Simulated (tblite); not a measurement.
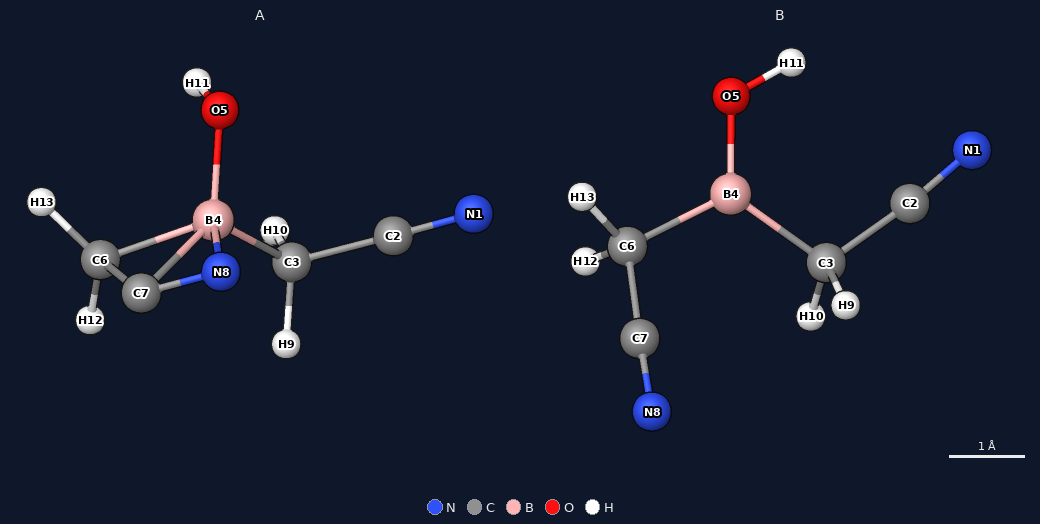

Two geometries of C4H5BN2O, drawn at one scale. One is the start of a relaxation, the other its converged end. A ball-and-stick model, seen at a tilt.

Level of theory: tblite 0.8.0, GFN2-xTB geometry optimisation, gas phase. 

### Which one is relaxed?

Structure B is the relaxed one. The largest move after the best rigid fit is that of N8, 2.24 Å. Largest moves by element: N 2.24 Å, H 1.52 Å, C 0.78 Å, O 0.69 Å, B 0.56 Å. Some distances before and after: B4–N8 1.511 → 3.524 Å, B4–C7 1.727 → 2.542 Å, B4–O5 1.494 → 1.322 Å, C2–C3 1.466 → 1.433 Å. Bonds break: B4–N8 (1.51 → 3.52 Å). Bond angles that change, for instance: C6–C7–N8 120.5° → 178.6°, B4–C6–C7 68.7° → 113.3°, B4–O5–H11 105.4° → 119.3°. Over 149 geometry steps the energy falls by 3.063 eV. The run took 2.5 s on 1 thread of Intel(R) Xeon(R) Processor @ 2.50GHz (shared host).
